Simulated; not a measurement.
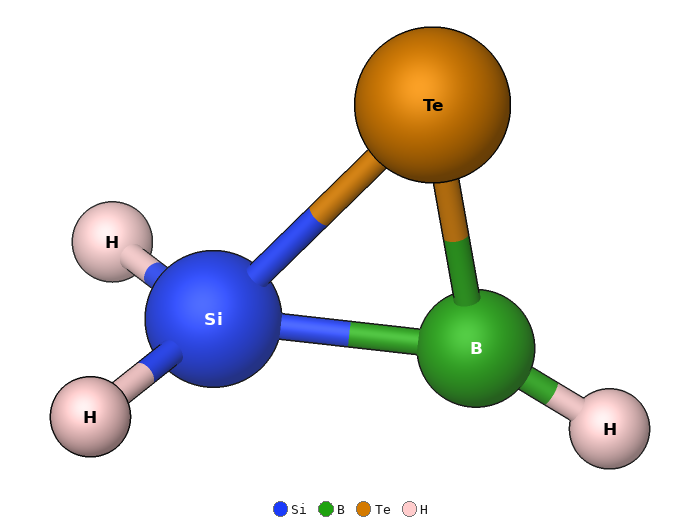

The picture shows a molecular structure as a ball-and-stick model. Every bond is drawn as one stick, whatever its order.

The geometry was computed by an optimisation with PBE0-D4/def2-TZVP. No frequency run is at hand to confirm it as a minimum.

Which formula does it have?

Answer. BH3SiTe, 6 atoms: 1 boron, 3 hydrogen, 1 silicon and 1 tellurium.

Which point group does it belong to?

Answer. Cs.

Count the bonded pairs by element.

Answer. 2 Si–H, 1 B–Si, 1 B–Te, 1 B–H, 1 Si–Te. Sticks follow a distance rule.

How many sets of symmetry-equivalent atoms are there?

Answer. 5: 1 Si, 1 B, 1 Te, 2 H, 1 H.

Time and hardware: the PBE0-D4/def2-TZVP run behind this (6 atoms in its input) took 51 s on 2 threads of Arm Neoverse V1. The host was shared with other jobs. The program was a development build.
